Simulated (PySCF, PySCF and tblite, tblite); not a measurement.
# C₅H₄O₃: telling isomers apart by computed NMR, part 4 of 4

PySCF and tblite. Atoms count from 0. Earlier steps stand in the parts before.

## 21. The ensemble, isomer E: properties at OPBE/cc-pVDZ

Job settings and geometry (Å):

```
{"job": {"study": "conf", "smiles": "O=Cc1coc(O)c1", "search": {"seed": 995, "n_embed": 90, "ff_keep": 18, "window": 2.5, "nmax": 6, "temps": [250, 298.15, 350], "t_ref": 298.15, "order": 0.001}, "level": {"nmr": {"xc": "OPBE", "basis": "cc-pVDZ"}, "alter": {"geometry": "GFN1-xTB"}, "change": "OPBE/cc-pVDZ; GFN1-xTB geometries"}, "kind": "conf"}, "charge": 0, "multiplicity": 1}
O     -2.641975    -1.134852    -0.845172
C     -2.185029    -0.324972    -0.080600
C     -0.758780    -0.032566     0.051636
C     -0.163588     0.870769     0.894429
O      1.175503     0.851584     0.722386
C      1.442428    -0.069365    -0.236466
O      2.721300    -0.258451    -0.572938
C      0.303739    -0.649631    -0.691588
H     -2.828978     0.275351     0.598145
H     -0.553053     1.555895     1.629512
H      3.288997     0.324686    -0.049899
H      0.200635    -1.409136    -1.445470
```

The program printed:

```text
conformer  sym    E(xTB)   E(DFT)   G(298.15 K)  weight  dipole/D
    1     Cs      0.000    0.947    1.050   0.1453    3.509
    2     Cs      0.835    0.000    0.000   0.8547    4.282

mean shielding (ppm) by class
class atoms           250 K   298.15 K      350 K
  0 O  0           -250.725    -250.65    -250.58
  1 C  1              26.78      26.68     26.587
  2 C  2             69.282     69.362     69.438
  3 C  3             67.152      67.29     67.418
  4 O  4             74.642     74.715     74.783
  5 C  5             48.256      48.27     48.282
  6 O  6            237.624    237.616    237.608
  7 C  7            121.234     121.21    121.187
  8 H  8             21.425     21.426     21.427
  9 H  9             24.507     24.493     24.481
 10 H  10            27.572     27.571     27.571
 11 H  11             26.01     26.022     26.033
```

Wall time 45 s (1 thread of AMD EPYC 7B13, shared host). This counts the runs that the step sums up.

Against the first level, at 298 K (shieldings, ppm; largest changes first):

```csv
atoms,B3LYP/pcSseg-1 in chloroform,OPBE/cc-pVDZ,change
C5,12.3,48.3,+36.0
C1,-8.5,26.7,+35.2
O4,40.5,74.7,+34.3
C3,33.1,67.3,+34.2
O0,-281.7,-250.7,+31.0
C2,42.5,69.4,+26.9
C7,98.6,121.2,+22.6
O6,224.4,237.6,+13.2
H10,26.23,27.57,+1.34
H8,21.75,21.43,-0.33
```

Weights: from B3LYP/pcSseg-1 in chloroform energies 1: 9 %, 2: 91 %; from OPBE/cc-pVDZ energies 1: 15 %, 2: 85 % (with a dispersion term where the level has one and the same thermal terms, so they don't follow from the SCF energies alone). Times: 40 s and 45 s.

## 22. The test of assignment

Job settings and geometry (Å):

```
{"job": {"study": "set", "relation": "regioisomers", "members": [{"smiles": "[O:1]=[CH:2][c:3]1[cH:4][cH:5][c:6]([OH:7])[o:8]1"}, {"smiles": "[O:1]=[CH:2][c:3]1[o:4][cH:5][cH:6][c:7]1[OH:8]"}, {"smiles": "[O:1]=[CH:2][c:3]1[cH:4][cH:5][o:6][c:7]1[OH:8]"}, {"smiles": "[O:1]=[CH:2][c:3]1[cH:4][o:5][cH:6][c:7]1[OH:8]"}, {"smiles": "[O:1]=[CH:2][c:3]1[cH:4][o:5][c:6]([OH:7])[cH:8]1"}], "charge": 0, "search": {"seed": 995, "n_embed": 90, "ff_keep": 18, "window": 2.5, "nmax": 6, "temps": [250, 298.15, 350], "t_ref": 298.15, "order": 0.001}, "level": {"nmr": {"xc": "B3LYP", "basis": "pcSseg-1", "solvent": "chloroform"}}, "dp4": {"C": [2.0, 10], "H": [0.2, 10]}, "second_levels": [{"nmr": {"xc": "OPBE", "basis": "cc-pVDZ"}, "wide": true, "alter": {"geometry": "GFN1-xTB"}, "change": "OPBE/cc-pVDZ; GFN1-xTB geometries"}], "kind": "set"}, "charge": 0, "multiplicity": 1}
O     -3.138846    -0.262947     0.016783
C     -2.069874    -0.826931    -0.000158
C     -0.786891    -0.175688     0.000794
C     -0.427457     1.155046     0.020075
C      0.975241     1.207070     0.010388
C      1.388503    -0.102710    -0.014209
O      2.621841    -0.601412    -0.031621
O      0.352347    -0.944576    -0.020292
H     -1.994324    -1.931398    -0.018764
H     -1.109096     1.980343     0.038487
H      1.606144     2.069894     0.019798
H      2.583611    -1.567376    -0.047308
```

The program printed:

```text
isomer  G rel   conformers  SMILES
A     2.563      2   O=Cc1ccc(O)o1
B     3.025      1   O=Cc1occc1O
C     0.000      1   O=Cc1ccoc1O
D     7.686      1   O=Cc1cocc1O
E     6.328      2   O=Cc1coc(O)c1

signals of isomer E at the second level: probabilities [0.0, 0.0, 0.0, 0.0, 1.0]
```

The 5 candidates (regioisomers), with energies and dipoles from their ensembles above, at 298 K; shieldings at B3LYP/pcSseg-1 in chloroform:

```csv
isomer,SMILES,conformers,ΔE,ΔG,μ rms (D)
A,O=Cc1ccc(O)o1,2,3.36,2.56,4.47
B,O=Cc1occc1O,1,2.99,3.02,3.82
C,O=Cc1ccoc1O,1,0.00,0.00,3.52
D,O=Cc1cocc1O,1,7.85,7.69,3.39
E,O=Cc1coc(O)c1,2,7.25,6.33,5.28
```

Energies in kcal/mol.

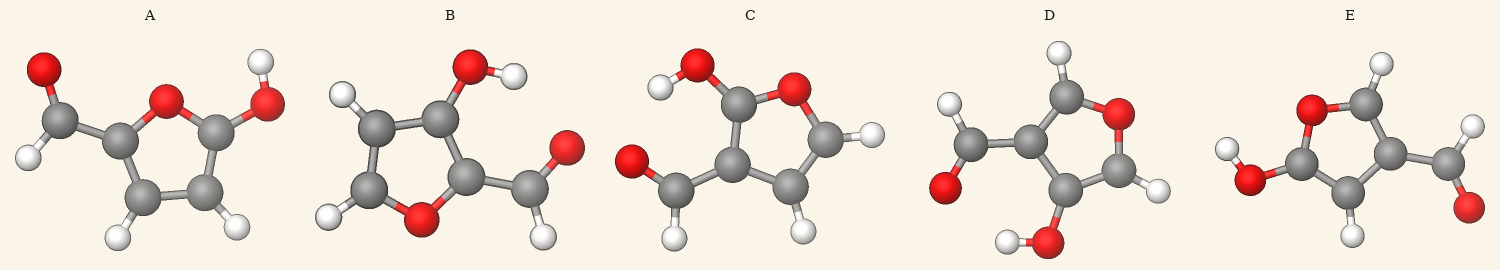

The leading conformer of each candidate.

The signals of isomer E, computed at a second level (OPBE/cc-pVDZ on GFN1-xTB geometries), stand in for a spectrum. The test takes 5 C values, 3 H values (hydrogens on carbon alone). Each candidate's shieldings are matched to them as sorted lists by a straight-line fit, or by a shift alone where signals are few or close (slope 1; a small slope inflates the errors), and the errors are weighed by Student-t tails (C: width 2.0 ppm, H: width 0.2 ppm).

```csv
candidate,C slope,C mean error,C largest,H slope,H mean error,H largest,P(C),P(H),P(all)
A,0.95,5.9,9.3,1.00,0.51,0.76,0.0,0.1,0.0
B,0.80,3.4,7.1,1.00,0.49,0.74,0.3,0.1,0.0
C,0.96,15.4,29.5,1.00,0.65,0.98,0.0,0.0,0.0
D,0.69,16.3,30.2,1.00,0.61,0.92,0.0,0.0,0.0
E,1.15,2.0,3.2,1.00,0.23,0.34,99.7,99.7,100.0
```

Errors in ppm, probabilities in per cent.

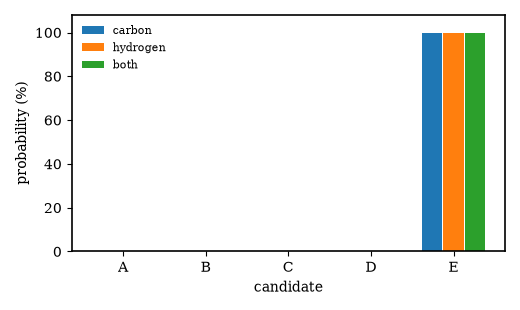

Probabilities for the signals of isomer E.

## 23. Results

The summary covers parts 1 to 4.

| quantity | value |
| --- | --- |
| conformers, isomer A | 2; the first in weight is no. 2 (Cs), 60 % at 298 K |
| root-mean-square dipole, isomer A | 4.47 D |
| averaged $^{13}$C shifts, isomer A (B3LYP/pcSseg-1 in chloroform) | 179.5, 173.4, 151.5, 136.7, 94.1 ppm |
| averaged $^{1}$H shifts, isomer A (B3LYP/pcSseg-1 in chloroform) | 9.42, 7.56, 6.24, 5.89 ppm |
| conformers, isomer B | 1; the first in weight is no. 1 (Cs), 100 % at 298 K |
| root-mean-square dipole, isomer B | 3.82 D |
| averaged $^{13}$C shifts, isomer B (B3LYP/pcSseg-1 in chloroform) | 185.9, 173.2, 157.5, 147.2, 111.8 ppm |
| averaged $^{1}$H shifts, isomer B (B3LYP/pcSseg-1 in chloroform) | 9.81, 9.73, 7.58, 6.59 ppm |
| conformers, isomer C | 1; the first in weight is no. 1 (Cs), 100 % at 298 K |
| root-mean-square dipole, isomer C | 3.52 D |
| averaged $^{13}$C shifts, isomer C (B3LYP/pcSseg-1 in chloroform) | 194.7, 180.7, 138.7, 117.0, 108.6 ppm |
| averaged $^{1}$H shifts, isomer C (B3LYP/pcSseg-1 in chloroform) | 12.11, 9.94, 6.91, 6.83 ppm |
| conformers, isomer D | 1; the first in weight is no. 1 (Cs), 100 % at 298 K |
| root-mean-square dipole, isomer D | 3.39 D |
| averaged $^{13}$C shifts, isomer D (B3LYP/pcSseg-1 in chloroform) | 197.0, 159.6, 156.8, 131.5, 126.3 ppm |
| averaged $^{1}$H shifts, isomer D (B3LYP/pcSseg-1 in chloroform) | 10.25, 8.47, 7.87, 7.37 ppm |
| conformers, isomer E | 2; the first in weight is no. 2 (Cs), 91 % at 298 K |
| root-mean-square dipole, isomer E | 5.28 D |
| averaged $^{13}$C shifts, isomer E (B3LYP/pcSseg-1 in chloroform) | 191.1, 170.3, 149.5, 140.1, 84.0 ppm |
| averaged $^{1}$H shifts, isomer E (B3LYP/pcSseg-1 in chloroform) | 10.06, 7.53, 5.94, 5.59 ppm |
| lowest in free energy | isomer C |
| signals of E (OPBE/cc-pVDZ on GFN1-xTB geometries) | best fit E, 100 % |

In words: At 298 K conformer 2 holds 60 % of the ensemble for isomer A (61 % at 250 K, 58 % at 350 K). xTB puts no. 1 lowest, DFT no. 2. Among conformers of isomer A over 5 %, C3 differs by 7.9 ppm, while the average moves by 0.2 ppm from 250 to 350 K. Protons on O, N, S or Se exchange and bind to solvent, so their values hold for the lone molecule only. The search found one conformer for isomer B in the window, so the averages are its own values. The search found one conformer for isomer C in the window, so the averages are its own values. The search found one conformer for isomer D in the window, so the averages are its own values. At 298 K conformer 2 holds 91 % of the ensemble for isomer E (94 % at 250 K, 88 % at 350 K). xTB puts no. 1 lowest, DFT no. 2. Among conformers of isomer E over 5 %, C3 differs by 7.9 ppm, while the average moves by 0.5 ppm from 250 to 350 K. Between B3LYP/pcSseg-1 in chloroform and OPBE/cc-pVDZ, C5 of isomer E changes most, by 36.0 ppm of raw shielding (the geometries differ too); the energies behind both averages, dispersion terms included where typed, rank the same conformer first. The test names the right isomer, E, with 100 %. The stand-in spectrum is computed, so it shares conformers and some errors with the candidates; a measured one would test harder.
